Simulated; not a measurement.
**Molecular dynamics of CH₄O₂SSi (part 1 of 4)**

System: CH₄O₂SSi, SMILES O=CS[SiH2]O.
Method: RKS r2SCAN-D4/6-31G.

It belongs to a series of runs on one base structure; here: dynamics from the start. Figures and captions count atoms from 1; the log counts them from 0 in places.

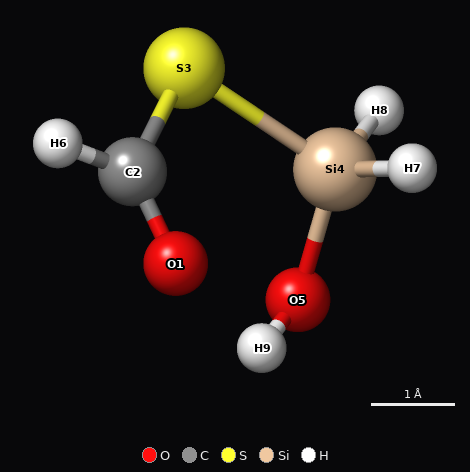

*The starting structure (ball-and-stick view, seen at a tilt; atoms are numbered from 1 in the order of the input).*

Input file:
```yaml
crystal:
  periodic: [false, false, false]
  atoms:
    - { symbol: O, position_ang: [-1.133824, 0.294773, 1.318056] }
    - { symbol: C, position_ang: [-0.526429, 1.344544, 1.066541] }
    - { symbol: S, position_ang: [0.809666, 1.489633, -0.170404] }
    - { symbol: Si, position_ang: [0.81802, -0.732022, -0.712853] }
    - { symbol: O, position_ang: [-0.750359, -1.275962, -1.142136] }
    - { symbol: H, position_ang: [-0.738405, 2.302858, 1.5554] }
    - { symbol: H, position_ang: [1.404717, -1.436479, 0.475001] }
    - { symbol: H, position_ang: [1.65933, -0.814805, -1.938633] }
    - { symbol: H, position_ang: [-1.454216, -1.218839, -0.468071] }
basis:
  gaussian: { orbitals: "6-31G" }
hamiltonian:
  xc: r2scan
  dispersion: d4
md:
  timestep: 0.5
  n_steps: 600
  ensemble: nvt_langevin
  temperature: 500.0
  initial_velocities: maxwell_boltzmann
  seed: 532241
  friction: 0.005
scf:
  lower_state_search: "off"
```

Run on 2 threads of Arm Neoverse N1, 16 GiB of memory available, shared host.

Launch command:
```bash
dft run input.yaml --threads 2 --pin off --max-ram 3072MiB --backend cpu --events-out ev --progress --plain --runs-dir out
```

What the program printed:
```
Engine: dft, aarch64-unknown-linux-gnu
Functional definition: r2SCAN
  parameter k0 = 0.174
  parameter k1 = 0.065
  parameter a1 = 4.9479
  exchange = r2scan_x(k0 = k0, k1 = k1, a1 = a1)
  correlation = r2scan_c
these checks for a lower state are left out or cut short: stability, starts, cluster_reference, orbital_swaps, neighbouring_geometries, increment
760 factors; integrals over basis functions are off by at most 1.8e-4 eV
mean field evaluation 1: about -23894.6503 eV, gradient 6.3e1 eV
mean field evaluation 2: about -23824.8997 eV, gradient 1.9e2 eV
mean field evaluation 4: about -23901.0719 eV, gradient 1.9e1 eV
mean field evaluation 8: about -23901.9520 eV, gradient 1.5e-1 eV
mean field evaluation 16: about -23901.9378 eV, gradient 5.4e-6 eV
mean field -23901.93780563 eV, -878.3800130415 hartree, gradient 6.6e-6 eV, S^2 0.000000; 0 other end points of the search recorded, 0 dependent functions left out
the calculation of the forces begins
reference -23901.93781473 eV, -878.3800133758 hartree; 28, 28 occupied and 33, 33 virtual orbitals, 760 factors
md step     0: t =     0.00 fs  T =   444.4 K  F+E_penalty+E_count = -23901.99138535 eV  E_kin = 0.517040 eV  (15 SCF iters)
these checks for a lower state are left out or cut short: stability, starts, cluster_reference, orbital_swaps, neighbouring_geometries, increment
760 factors; integrals over basis functions are off by at most 1.9e-4 eV
mean field -23901.93031319 eV, -878.3797376994 hartree, gradient 4.5e-6 eV, S^2 0.000000; 0 other end points of the search recorded, 0 dependent functions left out
the calculation of the forces begins
reference -23901.93032230 eV, -878.3797380343 hartree; 28, 28 occupied and 33, 33 virtual orbitals, 760 factors
md step     1: t =     0.50 fs  T =   454.5 K  F+E_penalty+E_count = -23901.98385131 eV  E_kin = 0.528789 eV  (22 SCF iters)
[... from here on the SCF iterations and repeated set-up lines of each step are left out, up to the last step ...]
md step     2: t =     1.00 fs  T =   421.1 K  F+E_penalty+E_count = -23901.96433265 eV  E_kin = 0.489866 eV  (22 SCF iters)
md step     3: t =     1.50 fs  T =   397.7 K  F+E_penalty+E_count = -23901.93958190 eV  E_kin = 0.462714 eV  (22 SCF iters)
md step     4: t =     2.00 fs  T =   378.0 K  F+E_penalty+E_count = -23901.91417463 eV  E_kin = 0.439750 eV  (22 SCF iters)
md step     5: t =     2.50 fs  T =   348.5 K  F+E_penalty+E_count = -23901.89223182 eV  E_kin = 0.405401 eV  (22 SCF iters)
md step     6: t =     3.00 fs  T =   346.6 K  F+E_penalty+E_count = -23901.87410395 eV  E_kin = 0.403236 eV  (22 SCF iters)
md step     7: t =     3.50 fs  T =   329.1 K  F+E_penalty+E_count = -23901.85836417 eV  E_kin = 0.382856 eV  (22 SCF iters)
md step     8: t =     4.00 fs  T =   326.0 K  F+E_penalty+E_count = -23901.84609828 eV  E_kin = 0.379192 eV  (22 SCF iters)
md step     9: t =     4.50 fs  T =   312.2 K  F+E_penalty+E_count = -23901.83532990 eV  E_kin = 0.363247 eV  (22 SCF iters)
md step    10: t =     5.00 fs  T =   314.0 K  F+E_penalty+E_count = -23901.82388123 eV  E_kin = 0.365241 eV  (22 SCF iters)
md step    11: t =     5.50 fs  T =   301.7 K  F+E_penalty+E_count = -23901.81078754 eV  E_kin = 0.350936 eV  (22 SCF iters)
md step    12: t =     6.00 fs  T =   295.1 K  F+E_penalty+E_count = -23901.79395118 eV  E_kin = 0.343355 eV  (22 SCF iters)
md step    13: t =     6.50 fs  T =   278.0 K  F+E_penalty+E_count = -23901.77141492 eV  E_kin = 0.323409 eV  (22 SCF iters)
md step    14: t =     7.00 fs  T =   247.8 K  F+E_penalty+E_count = -23901.74538265 eV  E_kin = 0.288314 eV  (23 SCF iters)
md step    15: t =     7.50 fs  T =   213.2 K  F+E_penalty+E_count = -23901.72151183 eV  E_kin = 0.248061 eV  (15 SCF iters)
md step    16: t =     8.00 fs  T =   188.6 K  F+E_penalty+E_count = -23901.70455489 eV  E_kin = 0.219417 eV  (16 SCF iters)
md step    17: t =     8.50 fs  T =   185.2 K  F+E_penalty+E_count = -23901.69589799 eV  E_kin = 0.215436 eV  (16 SCF iters)
md step    18: t =     9.00 fs  T =   184.0 K  F+E_penalty+E_count = -23901.69619856 eV  E_kin = 0.214024 eV  (16 SCF iters)
md step    19: t =     9.50 fs  T =   195.3 K  F+E_penalty+E_count = -23901.69860482 eV  E_kin = 0.227143 eV  (22 SCF iters)
md step    20: t =    10.00 fs  T =   202.3 K  F+E_penalty+E_count = -23901.69685289 eV  E_kin = 0.235398 eV  (22 SCF iters)
md step    21: t =    10.50 fs  T =   212.3 K  F+E_penalty+E_count = -23901.68917634 eV  E_kin = 0.246978 eV  (23 SCF iters)
md step    22: t =    11.00 fs  T =   191.9 K  F+E_penalty+E_count = -23901.67600560 eV  E_kin = 0.223299 eV  (23 SCF iters)
md step    23: t =    11.50 fs  T =   181.5 K  F+E_penalty+E_count = -23901.66337809 eV  E_kin = 0.211088 eV  (23 SCF iters)
md step    24: t =    12.00 fs  T =   175.2 K  F+E_penalty+E_count = -23901.65546597 eV  E_kin = 0.203857 eV  (15 SCF iters)
md step    25: t =    12.50 fs  T =   184.4 K  F+E_penalty+E_count = -23901.65637283 eV  E_kin = 0.214480 eV  (15 SCF iters)
md step    26: t =    13.00 fs  T =   181.6 K  F+E_penalty+E_count = -23901.66680323 eV  E_kin = 0.211289 eV  (15 SCF iters)
md step    27: t =    13.50 fs  T =   196.1 K  F+E_penalty+E_count = -23901.68535233 eV  E_kin = 0.228147 eV  (15 SCF iters)
md step    28: t =    14.00 fs  T =   227.2 K  F+E_penalty+E_count = -23901.70947419 eV  E_kin = 0.264325 eV  (16 SCF iters)
md step    29: t =    14.50 fs  T =   252.5 K  F+E_penalty+E_count = -23901.73505019 eV  E_kin = 0.293688 eV  (22 SCF iters)
md step    30: t =    15.00 fs  T =   265.1 K  F+E_penalty+E_count = -23901.76117405 eV  E_kin = 0.308417 eV  (23 SCF iters)
md step    31: t =    15.50 fs  T =   290.5 K  F+E_penalty+E_count = -23901.78553569 eV  E_kin = 0.337906 eV  (23 SCF iters)
md step    32: t =    16.00 fs  T =   300.0 K  F+E_penalty+E_count = -23901.80519644 eV  E_kin = 0.349024 eV  (23 SCF iters)
md step    33: t =    16.50 fs  T =   314.4 K  F+E_penalty+E_count = -23901.81918486 eV  E_kin = 0.365767 eV  (23 SCF iters)
md step    34: t =    17.00 fs  T =   324.4 K  F+E_penalty+E_count = -23901.82568020 eV  E_kin = 0.377335 eV  (22 SCF iters)
md step    35: t =    17.50 fs  T =   311.2 K  F+E_penalty+E_count = -23901.82420215 eV  E_kin = 0.362084 eV  (22 SCF iters)
md step    36: t =    18.00 fs  T =   305.7 K  F+E_penalty+E_count = -23901.81745573 eV  E_kin = 0.355632 eV  (22 SCF iters)
md step    37: t =    18.50 fs  T =   320.8 K  F+E_penalty+E_count = -23901.81050406 eV  E_kin = 0.373248 eV  (22 SCF iters)
md step    38: t =    19.00 fs  T =   319.3 K  F+E_penalty+E_count = -23901.80759886 eV  E_kin = 0.371421 eV  (22 SCF iters)
md step    39: t =    19.50 fs  T =   303.3 K  F+E_penalty+E_count = -23901.81430773 eV  E_kin = 0.352783 eV  (22 SCF iters)
md step    40: t =    20.00 fs  T =   317.8 K  F+E_penalty+E_count = -23901.83338057 eV  E_kin = 0.369668 eV  (22 SCF iters)
md step    41: t =    20.50 fs  T =   315.6 K  F+E_penalty+E_count = -23901.85759072 eV  E_kin = 0.367123 eV  (22 SCF iters)
md step    42: t =    21.00 fs  T =   354.9 K  F+E_penalty+E_count = -23901.87939949 eV  E_kin = 0.412847 eV  (22 SCF iters)
md step    43: t =    21.50 fs  T =   375.7 K  F+E_penalty+E_count = -23901.89330443 eV  E_kin = 0.437115 eV  (22 SCF iters)
md step    44: t =    22.00 fs  T =   402.9 K  F+E_penalty+E_count = -23901.89669243 eV  E_kin = 0.468666 eV  (22 SCF iters)
md step    45: t =    22.50 fs  T =   416.7 K  F+E_penalty+E_count = -23901.88969813 eV  E_kin = 0.484808 eV  (22 SCF iters)
md step    46: t =    23.00 fs  T =   418.2 K  F+E_penalty+E_count = -23901.87321673 eV  E_kin = 0.486495 eV  (22 SCF iters)
md step    47: t =    23.50 fs  T =   393.3 K  F+E_penalty+E_count = -23901.85042031 eV  E_kin = 0.457534 eV  (22 SCF iters)
md step    48: t =    24.00 fs  T =   365.3 K  F+E_penalty+E_count = -23901.82714745 eV  E_kin = 0.424957 eV  (22 SCF iters)
md step    49: t =    24.50 fs  T =   351.9 K  F+E_penalty+E_count = -23901.80878600 eV  E_kin = 0.409357 eV  (22 SCF iters)
md step    50: t =    25.00 fs  T =   340.4 K  F+E_penalty+E_count = -23901.79608857 eV  E_kin = 0.396033 eV  (22 SCF iters)
md step    51: t =    25.50 fs  T =   339.2 K  F+E_penalty+E_count = -23901.78703371 eV  E_kin = 0.394595 eV  (22 SCF iters)
md step    52: t =    26.00 fs  T =   354.9 K  F+E_penalty+E_count = -23901.77888471 eV  E_kin = 0.412923 eV  (23 SCF iters)
md step    53: t =    26.50 fs  T =   345.5 K  F+E_penalty+E_count = -23901.76804484 eV  E_kin = 0.401986 eV  (23 SCF iters)
md step    54: t =    27.00 fs  T =   333.4 K  F+E_penalty+E_count = -23901.75178796 eV  E_kin = 0.387910 eV  (23 SCF iters)
md step    55: t =    27.50 fs  T =   328.9 K  F+E_penalty+E_count = -23901.72896075 eV  E_kin = 0.382568 eV  (23 SCF iters)
md step    56: t =    28.00 fs  T =   323.5 K  F+E_penalty+E_count = -23901.70009990 eV  E_kin = 0.376299 eV  (23 SCF iters)
md step    57: t =    28.50 fs  T =   297.7 K  F+E_penalty+E_count = -23901.67060106 eV  E_kin = 0.346343 eV  (23 SCF iters)
md step    58: t =    29.00 fs  T =   284.5 K  F+E_penalty+E_count = -23901.64461536 eV  E_kin = 0.330929 eV  (23 SCF iters)
md step    59: t =    29.50 fs  T =   278.3 K  F+E_penalty+E_count = -23901.62636960 eV  E_kin = 0.323749 eV  (22 SCF iters)
md step    60: t =    30.00 fs  T =   287.7 K  F+E_penalty+E_count = -23901.61949906 eV  E_kin = 0.334684 eV  (22 SCF iters)
md step    61: t =    30.50 fs  T =   290.9 K  F+E_penalty+E_count = -23901.62061537 eV  E_kin = 0.338436 eV  (22 SCF iters)
md step    62: t =    31.00 fs  T =   302.5 K  F+E_penalty+E_count = -23901.62541649 eV  E_kin = 0.351933 eV  (22 SCF iters)
md step    63: t =    31.50 fs  T =   310.3 K  F+E_penalty+E_count = -23901.62971844 eV  E_kin = 0.360938 eV  (22 SCF iters)
md step    64: t =    32.00 fs  T =   305.8 K  F+E_penalty+E_count = -23901.63010711 eV  E_kin = 0.355716 eV  (22 SCF iters)
md step    65: t =    32.50 fs  T =   317.4 K  F+E_penalty+E_count = -23901.62546969 eV  E_kin = 0.369251 eV  (22 SCF iters)
md step    66: t =    33.00 fs  T =   303.7 K  F+E_penalty+E_count = -23901.61822415 eV  E_kin = 0.353355 eV  (22 SCF iters)
md step    67: t =    33.50 fs  T =   318.6 K  F+E_penalty+E_count = -23901.61143452 eV  E_kin = 0.370660 eV  (22 SCF iters)
md step    68: t =    34.00 fs  T =   297.9 K  F+E_penalty+E_count = -23901.60685816 eV  E_kin = 0.346516 eV  (23 SCF iters)
md step    69: t =    34.50 fs  T =   290.7 K  F+E_penalty+E_count = -23901.60703069 eV  E_kin = 0.338235 eV  (23 SCF iters)
md step    70: t =    35.00 fs  T =   291.8 K  F+E_penalty+E_count = -23901.61298758 eV  E_kin = 0.339507 eV  (23 SCF iters)
md step    71: t =    35.50 fs  T =   308.0 K  F+E_penalty+E_count = -23901.62410847 eV  E_kin = 0.358353 eV  (23 SCF iters)
md step    72: t =    36.00 fs  T =   319.2 K  F+E_penalty+E_count = -23901.63812113 eV  E_kin = 0.371296 eV  (23 SCF iters)
md step    73: t =    36.50 fs  T =   333.5 K  F+E_penalty+E_count = -23901.65396246 eV  E_kin = 0.387995 eV  (23 SCF iters)
md step    74: t =    37.00 fs  T =   353.2 K  F+E_penalty+E_count = -23901.67402281 eV  E_kin = 0.410930 eV  (23 SCF iters)
md step    75: t =    37.50 fs  T =   375.9 K  F+E_penalty+E_count = -23901.69712528 eV  E_kin = 0.437277 eV  (23 SCF iters)
md step    76: t =    38.00 fs  T =   406.8 K  F+E_penalty+E_count = -23901.71858961 eV  E_kin = 0.473191 eV  (22 SCF iters)
md step    77: t =    38.50 fs  T =   411.4 K  F+E_penalty+E_count = -23901.73307960 eV  E_kin = 0.478621 eV  (22 SCF iters)
md step    78: t =    39.00 fs  T =   406.1 K  F+E_penalty+E_count = -23901.73674989 eV  E_kin = 0.472433 eV  (22 SCF iters)
md step    79: t =    39.50 fs  T =   396.5 K  F+E_penalty+E_count = -23901.72990874 eV  E_kin = 0.461250 eV  (23 SCF iters)
md step    80: t =    40.00 fs  T =   376.2 K  F+E_penalty+E_count = -23901.71419666 eV  E_kin = 0.437696 eV  (23 SCF iters)
md step    81: t =    40.50 fs  T =   352.7 K  F+E_penalty+E_count = -23901.69563589 eV  E_kin = 0.410338 eV  (23 SCF iters)
md step    82: t =    41.00 fs  T =   332.0 K  F+E_penalty+E_count = -23901.68244945 eV  E_kin = 0.386275 eV  (23 SCF iters)
md step    83: t =    41.50 fs  T =   329.7 K  F+E_penalty+E_count = -23901.67988736 eV  E_kin = 0.383591 eV  (22 SCF iters)
md step    84: t =    42.00 fs  T =   352.8 K  F+E_penalty+E_count = -23901.69144927 eV  E_kin = 0.410381 eV  (23 SCF iters)
md step    85: t =    42.50 fs  T =   369.9 K  F+E_penalty+E_count = -23901.71199365 eV  E_kin = 0.430309 eV  (23 SCF iters)
md step    86: t =    43.00 fs  T =   394.0 K  F+E_penalty+E_count = -23901.73234872 eV  E_kin = 0.458398 eV  (23 SCF iters)
md step    87: t =    43.50 fs  T =   404.7 K  F+E_penalty+E_count = -23901.74633140 eV  E_kin = 0.470791 eV  (23 SCF iters)
md step    88: t =    44.00 fs  T =   389.1 K  F+E_penalty+E_count = -23901.75161400 eV  E_kin = 0.452639 eV  (23 SCF iters)
md step    89: t =    44.50 fs  T =   373.3 K  F+E_penalty+E_count = -23901.74838237 eV  E_kin = 0.434267 eV  (23 SCF iters)
md step    90: t =    45.00 fs  T =   359.2 K  F+E_penalty+E_count = -23901.73795298 eV  E_kin = 0.417874 eV  (22 SCF iters)
md step    91: t =    45.50 fs  T =   345.4 K  F+E_penalty+E_count = -23901.72400317 eV  E_kin = 0.401873 eV  (22 SCF iters)
md step    92: t =    46.00 fs  T =   321.4 K  F+E_penalty+E_count = -23901.71109059 eV  E_kin = 0.373844 eV  (22 SCF iters)
md step    93: t =    46.50 fs  T =   313.2 K  F+E_penalty+E_count = -23901.70273720 eV  E_kin = 0.364327 eV  (23 SCF iters)
md step    94: t =    47.00 fs  T =   316.3 K  F+E_penalty+E_count = -23901.70168322 eV  E_kin = 0.367938 eV  (23 SCF iters)
md step    95: t =    47.50 fs  T =   314.9 K  F+E_penalty+E_count = -23901.70969209 eV  E_kin = 0.366383 eV  (22 SCF iters)
md step    96: t =    48.00 fs  T =   327.2 K  F+E_penalty+E_count = -23901.72328621 eV  E_kin = 0.380624 eV  (22 SCF iters)
md step    97: t =    48.50 fs  T =   361.9 K  F+E_penalty+E_count = -23901.73731195 eV  E_kin = 0.420974 eV  (22 SCF iters)
md step    98: t =    49.00 fs  T =   391.2 K  F+E_penalty+E_count = -23901.74827294 eV  E_kin = 0.455100 eV  (22 SCF iters)
md step    99: t =    49.50 fs  T =   402.0 K  F+E_penalty+E_count = -23901.74915463 eV  E_kin = 0.467658 eV  (22 SCF iters)
md step   100: t =    50.00 fs  T =   396.5 K  F+E_penalty+E_count = -23901.73697837 eV  E_kin = 0.461242 eV  (22 SCF iters)
md step   101: t =    50.50 fs  T =   368.4 K  F+E_penalty+E_count = -23901.71675897 eV  E_kin = 0.428566 eV  (22 SCF iters)
md step   102: t =    51.00 fs  T =   352.1 K  F+E_penalty+E_count = -23901.69805309 eV  E_kin = 0.409606 eV  (21 SCF iters)
md step   103: t =    51.50 fs  T =   339.6 K  F+E_penalty+E_count = -23901.68827687 eV  E_kin = 0.395026 eV  (22 SCF iters)
md step   104: t =    52.00 fs  T =   364.0 K  F+E_penalty+E_count = -23901.69162333 eV  E_kin = 0.423484 eV  (22 SCF iters)
md step   105: t =    52.50 fs  T =   380.2 K  F+E_penalty+E_count = -23901.70752942 eV  E_kin = 0.442304 eV  (22 SCF iters)
md step   106: t =    53.00 fs  T =   393.0 K  F+E_penalty+E_count = -23901.72855796 eV  E_kin = 0.457153 eV  (22 SCF iters)
md step   107: t =    53.50 fs  T =   404.0 K  F+E_penalty+E_count = -23901.74857018 eV  E_kin = 0.470022 eV  (22 SCF iters)
md step   108: t =    54.00 fs  T =   426.6 K  F+E_penalty+E_count = -23901.76248710 eV  E_kin = 0.496223 eV  (22 SCF iters)
md step   109: t =    54.50 fs  T =   432.8 K  F+E_penalty+E_count = -23901.76442062 eV  E_kin = 0.503442 eV  (22 SCF iters)
md step   110: t =    55.00 fs  T =   414.7 K  F+E_penalty+E_count = -23901.75056700 eV  E_kin = 0.482454 eV  (22 SCF iters)
md step   111: t =    55.50 fs  T =   373.5 K  F+E_penalty+E_count = -23901.72362735 eV  E_kin = 0.434484 eV  (22 SCF iters)
md step   112: t =    56.00 fs  T =   333.7 K  F+E_penalty+E_count = -23901.69126456 eV  E_kin = 0.388227 eV  (22 SCF iters)
md step   113: t =    56.50 fs  T =   309.5 K  F+E_penalty+E_count = -23901.66102476 eV  E_kin = 0.360090 eV  (22 SCF iters)
md step   114: t =    57.00 fs  T =   288.4 K  F+E_penalty+E_count = -23901.63942465 eV  E_kin = 0.335556 eV  (22 SCF iters)
md step   115: t =    57.50 fs  T =   280.7 K  F+E_penalty+E_count = -23901.63214972 eV  E_kin = 0.326514 eV  (22 SCF iters)
md step   116: t =    58.00 fs  T =   301.4 K  F+E_penalty+E_count = -23901.63744810 eV  E_kin = 0.350590 eV  (23 SCF iters)
md step   117: t =    58.50 fs  T =   297.3 K  F+E_penalty+E_count = -23901.64593600 eV  E_kin = 0.345806 eV  (23 SCF iters)
md step   118: t =    59.00 fs  T =   309.9 K  F+E_penalty+E_count = -23901.65248336 eV  E_kin = 0.360549 eV  (23 SCF iters)
md step   119: t =    59.50 fs  T =   329.8 K  F+E_penalty+E_count = -23901.65296194 eV  E_kin = 0.383674 eV  (22 SCF iters)
md step   120: t =    60.00 fs  T =   328.3 K  F+E_penalty+E_count = -23901.64527212 eV  E_kin = 0.381944 eV  (22 SCF iters)
md step   121: t =    60.50 fs  T =   319.4 K  F+E_penalty+E_count = -23901.63012087 eV  E_kin = 0.371581 eV  (23 SCF iters)
md step   122: t =    61.00 fs  T =   306.5 K  F+E_penalty+E_count = -23901.61175447 eV  E_kin = 0.356551 eV  (23 SCF iters)
md step   123: t =    61.50 fs  T =   295.0 K  F+E_penalty+E_count = -23901.59734982 eV  E_kin = 0.343212 eV  (23 SCF iters)
md step   124: t =    62.00 fs  T =   282.1 K  F+E_penalty+E_count = -23901.59528743 eV  E_kin = 0.328200 eV  (22 SCF iters)
md step   125: t =    62.50 fs  T =   309.4 K  F+E_penalty+E_count = -23901.60960773 eV  E_kin = 0.359938 eV  (22 SCF iters)
md step   126: t =    63.00 fs  T =   335.8 K  F+E_penalty+E_count = -23901.63569071 eV  E_kin = 0.390661 eV  (22 SCF iters)
md step   127: t =    63.50 fs  T =   379.7 K  F+E_penalty+E_count = -23901.66638300 eV  E_kin = 0.441775 eV  (22 SCF iters)
md step   128: t =    64.00 fs  T =   391.8 K  F+E_penalty+E_count = -23901.69216700 eV  E_kin = 0.455830 eV  (22 SCF iters)
md step   129: t =    64.50 fs  T =   415.0 K  F+E_penalty+E_count = -23901.70495188 eV  E_kin = 0.482833 eV  (22 SCF iters)
md step   130: t =    65.00 fs  T =   394.2 K  F+E_penalty+E_count = -23901.70568433 eV  E_kin = 0.458582 eV  (22 SCF iters)
md step   131: t =    65.50 fs  T =   392.2 K  F+E_penalty+E_count = -23901.70535076 eV  E_kin = 0.456255 eV  (22 SCF iters)
md step   132: t =    66.00 fs  T =   395.1 K  F+E_penalty+E_count = -23901.71210048 eV  E_kin = 0.459621 eV  (22 SCF iters)
md step   133: t =    66.50 fs  T =   384.1 K  F+E_penalty+E_count = -23901.72196650 eV  E_kin = 0.446826 eV  (22 SCF iters)
md step   134: t =    67.00 fs  T =   382.1 K  F+E_penalty+E_count = -23901.72828103 eV  E_kin = 0.444562 eV  (22 SCF iters)
md step   135: t =    67.50 fs  T =   391.6 K  F+E_penalty+E_count = -23901.72888557 eV  E_kin = 0.455594 eV  (22 SCF iters)
md step   136: t =    68.00 fs  T =   384.2 K  F+E_penalty+E_count = -23901.72459644 eV  E_kin = 0.446898 eV  (22 SCF iters)
md step   137: t =    68.50 fs  T =   382.1 K  F+E_penalty+E_count = -23901.71936976 eV  E_kin = 0.444479 eV  (22 SCF iters)
md step   138: t =    69.00 fs  T =   384.7 K  F+E_penalty+E_count = -23901.71826264 eV  E_kin = 0.447505 eV  (22 SCF iters)
md step   139: t =    69.50 fs  T =   384.3 K  F+E_penalty+E_count = -23901.72337483 eV  E_kin = 0.447082 eV  (23 SCF iters)
md step   140: t =    70.00 fs  T =   377.9 K  F+E_penalty+E_count = -23901.73566503 eV  E_kin = 0.439578 eV  (23 SCF iters)
md step   141: t =    70.50 fs  T =   405.9 K  F+E_penalty+E_count = -23901.75220721 eV  E_kin = 0.472183 eV  (22 SCF iters)
md step   142: t =    71.00 fs  T =   426.4 K  F+E_penalty+E_count = -23901.76585457 eV  E_kin = 0.496012 eV  (22 SCF iters)
md step   143: t =    71.50 fs  T =   440.8 K  F+E_penalty+E_count = -23901.76951441 eV  E_kin = 0.512790 eV  (22 SCF iters)
md step   144: t =    72.00 fs  T =   414.5 K  F+E_penalty+E_count = -23901.76041152 eV  E_kin = 0.482217 eV  (22 SCF iters)
md step   145: t =    72.50 fs  T =   418.4 K  F+E_penalty+E_count = -23901.74303044 eV  E_kin = 0.486796 eV  (22 SCF iters)
md step   146: t =    73.00 fs  T =   401.7 K  F+E_penalty+E_count = -23901.72316242 eV  E_kin = 0.467326 eV  (22 SCF iters)
md step   147: t =    73.50 fs  T =   397.2 K  F+E_penalty+E_count = -23901.70986081 eV  E_kin = 0.462027 eV  (22 SCF iters)
md step   148: t =    74.00 fs  T =   369.2 K  F+E_penalty+E_count = -23901.70936116 eV  E_kin = 0.429530 eV  (22 SCF iters)
```

Time and hardware: the r2SCAN-D4/6-31G dynamics run behind this (9 atoms in its input) took 31 min on 2 threads of Arm Neoverse N1. The machine was shared, and the program was a development build.
